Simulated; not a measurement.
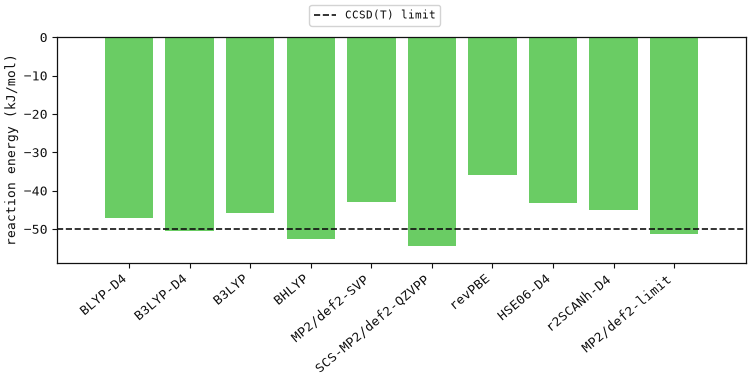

Electronic reaction energy of C₂H₈BFSi (BC(F)C[SiH3]) + CH₈BNSi (BN[SiH2]C) → CH₁₀BNSi₂ (BN([SiH3])[SiH2]C) + C₂H₆BF (BC(C)F) (SMILES in brackets) at several levels (functionals in def2-TZVPP unless a basis is named), isolated molecules at PBE0-D4 triple-zeta geometries, minima by their frequencies, no zero-point or thermal terms. The line is frozen-core CCSD(T) at the basis limit (MP2 extrapolated from triple and quadruple zeta, plus CCSD(T) less MP2 in a smaller set). No dispersion term is added to B3LYP, BHLYP and revPBE. The distance of MP2/def2-SVP and SCS-MP2/def2-QZVPP to the limit includes basis error.

### Which level comes closest to the line (CCSD(T) limit), and which misses most?

Closest B3LYP-D4 (−50.5 kJ/mol), against −50.0 kJ/mol; farthest revPBE (−35.9 kJ/mol).

### Give the values.

| level | kJ/mol | less CCSD(T) limit |
| --- | --- | --- |
| BLYP-D4 | −47.2 | 2.9 |
| B3LYP-D4 | −50.5 | −0.4 |
| B3LYP | −45.8 | 4.3 |
| BHLYP | −52.5 | −2.4 |
| MP2/def2-SVP | −42.9 | 7.1 |
| SCS-MP2/def2-QZVPP | −54.4 | −4.4 |
| revPBE | −35.9 | 14.1 |
| HSE06-D4 | −43.1 | 6.9 |
| r2SCANh-D4 | −45.0 | 5.1 |
| MP2/def2-limit | −51.3 | −1.2 |
| CCSD(T) limit | −50.0 | 0.0 |

Known limits of this run: one conformer of each flexible molecule.
